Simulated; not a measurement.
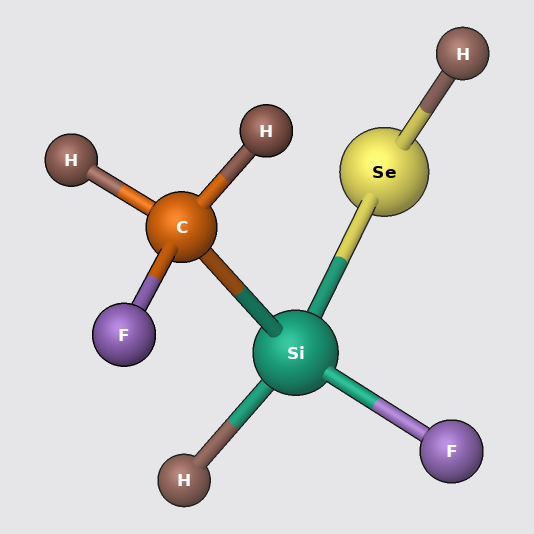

The picture shows a molecular structure as a ball-and-stick model. Every bond is drawn as one stick, whatever its order.

Identify the structure.

Formula CH4F2SeSi. As SMILES it reads `FC[Si@H](F)[SeH]`. It has no ring. Among its groups: C–F bond, Si–H bond. This geometry has C1 symmetry. Coordination: 1 C tetrahedral; 1 Si tetrahedral; 1 Se bent.

The parts below concern this one geometry. Atoms keep their numbers from picture to picture. The computed structure is the end point of a PBE0-D4/def2-TZVP optimisation.

### Geometry

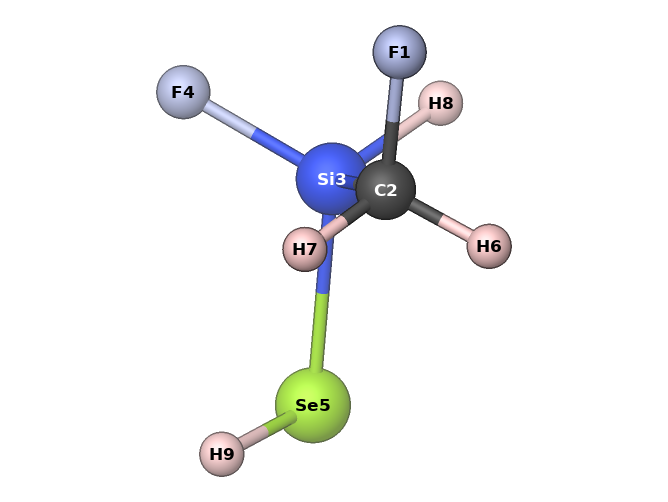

Si3 lies behind C2. The molecule seen a little off the C2–Si3 bond, C2 in front. Distant atoms are faded towards the background colour.

What is the torsion angle F1–C2–Si3–Se5? The sign is positive where the front bond must turn clockwise to cover the back bond.

179°, antiperiplanar (anti). The bonds about C2–Si3 are staggered.

### Dipole moment

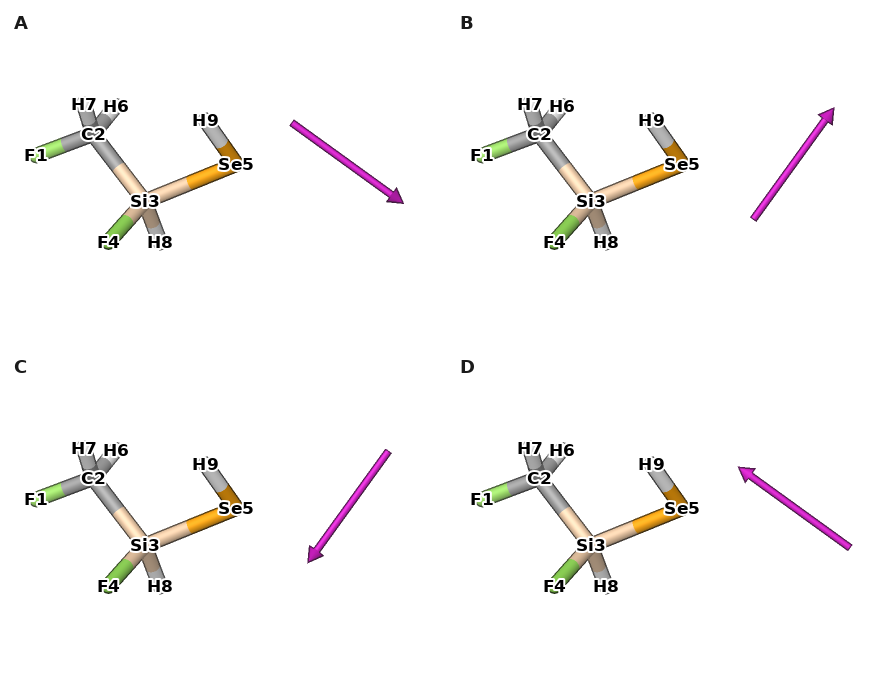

The same molecule four times, each with an arrow. Level of theory: RKS ωB97M-V/def2-TZVPP.

Which arrow points along the dipole moment, from the negative to the positive end?

B. The dipole moment is 1.92 D; it points from the side of F4 to the side of H9 (the outermost atoms at the two ends).

### Vibrations

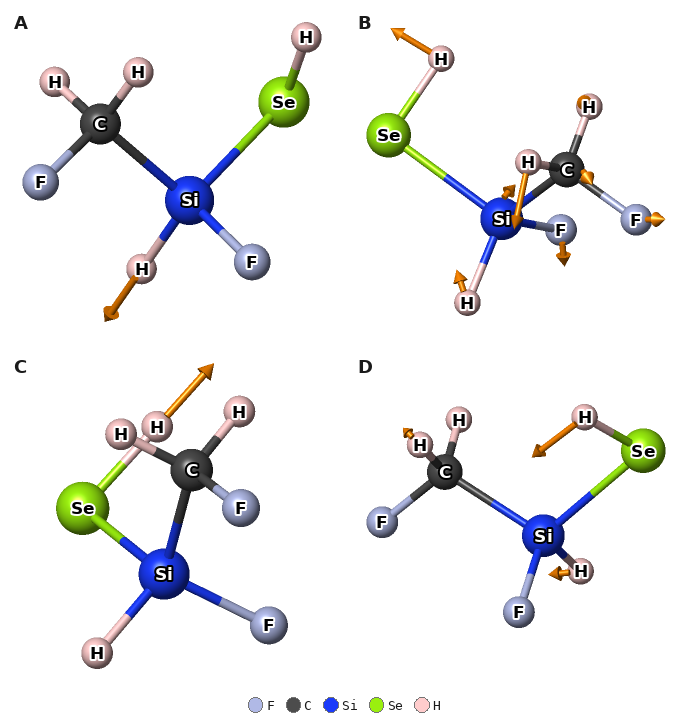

4 normal modes of one molecule or complex, as arrows. Harmonic vibrations computed with RKS PBE0-D4/def2-TZVP at a stationary point of the same level.

Match the panels to the wavenumbers 236 cm⁻¹, 609 cm⁻¹, 2260 cm⁻¹, 2436 cm⁻¹.

A: 2260 cm⁻¹, Si–H stretching
B: 236 cm⁻¹
C: 2436 cm⁻¹, Se–H stretching
D: 609 cm⁻¹, H–Se–Si bending

### Charges

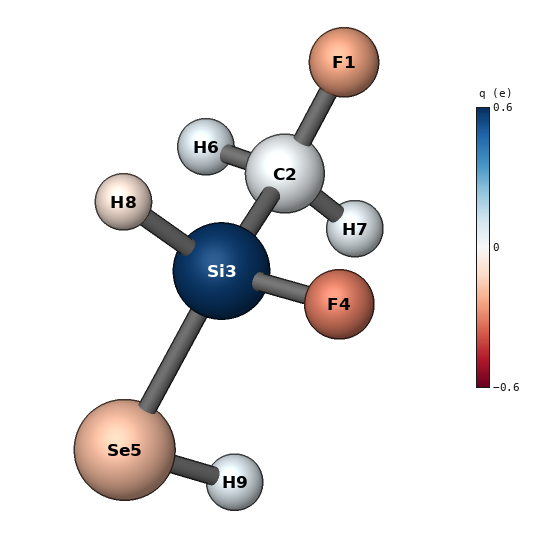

Atoms are coloured by their Mulliken charges. Properties computed with RKS r2SCAN-D4/def2-TZVPP.

List the Mulliken charges.

```json
{"atom": "F1", "value (e)": "−0.24"}
{"atom": "C2", "value (e)": "0.03"}
{"atom": "Si3", "value (e)": "0.58"}
{"atom": "F4", "value (e)": "−0.31"}
{"atom": "Se5", "value (e)": "−0.19"}
{"atom": "H6", "value (e)": "0.07"}
{"atom": "H7", "value (e)": "0.06"}
{"atom": "H8", "value (e)": "−0.08"}
{"atom": "H9", "value (e)": "0.07"}
```

Mulliken values depend strongly on the basis set and can even reverse the polarity of a bond.

Wall-clock times with 9 atoms in the input: r2SCAN-D4/def2-TZVPP single point, 2.2 s; wB97M-V/def2-TZVPP single point, 6 s; PBE0-D4/def2-TZVP relaxation, 23 s; PBE0-D4/def2-TZVP vibrational analysis, 89 s. They ran on 4 threads (processor not recorded). The times give a sense of scale, and aren't a controlled comparison. The program was a development build.
